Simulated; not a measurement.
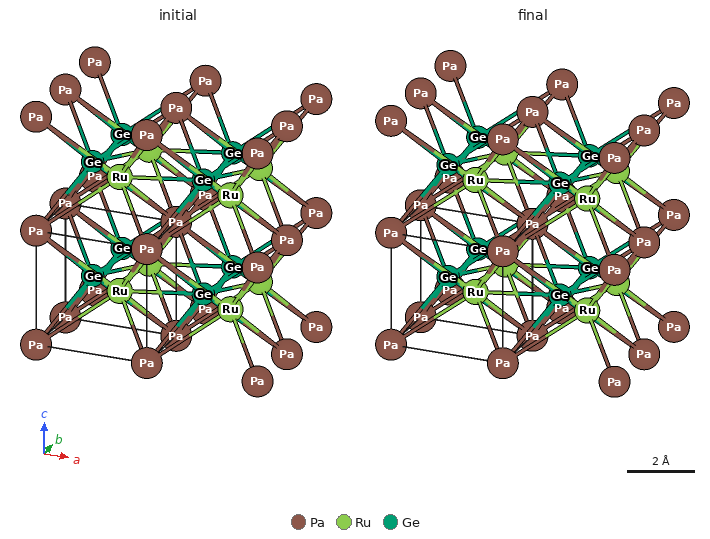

The structure of crystalline PaGeRu (built on the BaPtSb type) (coarse preliminary run) before (left) and after (right) a relaxation, at one scale.

The picture is a ball-and-stick view of the cell of the calculation, repeated 2 × 2 × 2 with one cell outlined, seen slightly off an axis.

Case: volume 19.897 Å^3/atom.

These are results of an electronic-structure code, DFT PBEsol, scalar-relativistic, plane waves, PAW, not measurements.

The input:
```yaml
crystal:
  lattice:
    - [4.4444123339, 0.0, 0.0]
    - [-2.222206167, 3.8489739861, 0.0]
    - [0.0, 0.0, 3.4893177872]
  atoms:
    - { symbol: Pa, position: [0.0, 0.0, 0.0], spin: 0.05 }
    - { symbol: Ru, position: [0.6666666667, 0.3333333333, 0.5] }
    - { symbol: Ge, position: [0.3333333333, 0.6666666667, 0.5] }
basis:
  ecutwfc: 420
  ecutrho_ratio: 4
kpoints:
  mp_grid: { grid: [6, 6, 4] }
hamiltonian:
  xc: pbesol
scf:
  occupations: { method: gaussian, width: 0.05 }
output:
  forces: true
  stress: true
  eigenvalues: true
  populations: true
magnetization:
  spin_polarized: true
relax:
  f_tol: 0.04
  max_steps: 40
  cell: { stress_tol: 0.4, fix: [volume] }
```

Command:
```bash
dft run input.yaml --threads 4 --pin off --max-ram 4096MiB --backend cpu --events-out ev --progress --plain --runs-dir out
```

Q: Describe what moved and what it gained.

A: The energy falls by 13.2 meV per cell of the calculation in 2 accepted moves (3 points after the start). All forces vanish by symmetry, so only the cell relaxes. The pressure goes from −10.74 to −11.71 GPa. The SCF was repeated once at an unchanged geometry on a basis and grid sized afresh for the cell, which shifted the energy by less than 0.05 meV per cell of the calculation at most. The atoms keep their places relative to the cell (all moves are under 0.005 Å). The drawn cell changes at constant volume: a = b 4.444 → 4.485 Å (+0.9 %), c 3.489 → 3.427 Å (−1.8 %). Near-neighbour distances that change, for instance: Pa1–Pa1 3.489 → 3.427 Å, Ru2–Ge3 2.566 → 2.589 Å. The space group stays P-6m2 (No. 187). The program noted that the starting moments weren't kept. Cost: 21 s on 4 threads of Arm Neoverse N1, with other jobs on the host, peak memory 0.52 GiB.

Limits of the set-up: the k-point mesh is coarse for a cell with partly filled bands.
